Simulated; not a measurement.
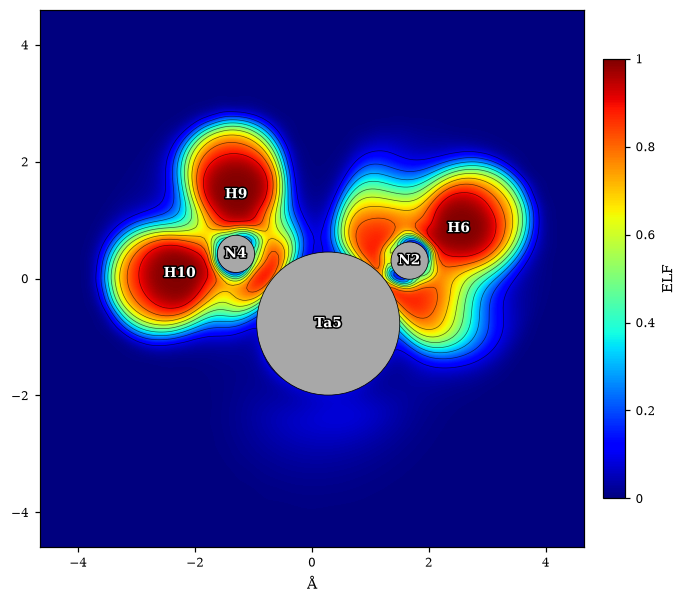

Figure 1: ClH$_{5}$N$_{3}$Ta. Electron localisation function on the plane of atoms Ta5, N4 and H9. Grey discs cover the atomic cores.

Geometry: PBE0-D4/def2-SVP; core potentials replace the inner electrons of Ta.

Level of theory: isolated molecule in a Gaussian basis; Kohn-Sham density functional theory, functional PBE0.

Input

```
crystal:
  periodic: [false, false, false]
  atoms:
    - symbol: Cl
      position_ang: [1.680859, 1.548849, -1.629537]
    - symbol: N
      position_ang: [-1.471865, 0.215388, -1.088468]
    - symbol: "N"
      position_ang: [0.732027, -1.605563, -0.269333]
    - symbol: N
      position_ang: [-0.108574, 1.064898, 1.414251]
    - symbol: Ta
      position_ang: [0.140943, 0.278369, -0.383158]
    - symbol: H
      position_ang: [-2.341890, 0.266573, -1.604060]
    - symbol: H
      position_ang: [1.589578, -1.899286, 0.194874]
    - symbol: H
      position_ang: [0.211017, -2.424849, -0.565803]
    - symbol: H
      position_ang: [-0.983872, 1.371135, 1.827349]
    - symbol: H
      position_ang: [0.634976, 1.133383, 2.106785]
basis:
  gaussian: {orbitals: def2-TZVPD}
total_charge: 0
hamiltonian: {xc: pbe0}
output: {forces: true, orbitals: {seedname: orbitals}}
```

Run with:

```sh
dft run input.yaml --threads 2 --pin off --max-ram 5220MiB --events-out events.jsonl --progress --plain --runs-dir runs
```

**What does the map show?**

- The plane passes through N, Ta and H nuclei.
- Ta–N (1.76 Å): the ELF peaks at about 0.75 in the valence shell of N, 0.6 Å from its nucleus, and is about 0.30 at the midpoint.
- N–H (1.01 Å): the ELF climbs to about 1 towards the hydrogen, as it does in any bond to H; an ordinary covalent bond to hydrogen.
- Ta–N (1.98 Å): the ELF peaks at about 0.90 in the valence shell of N, 0.6 Å from its nucleus, and is about 0.30 at the midpoint.

The run behind this (10 atoms in its input) took 6.3 s of wall time on 2 threads of Intel Xeon 6975P-C (Granite Rapids). The host was shared, so the time is rough. The program was a development build.
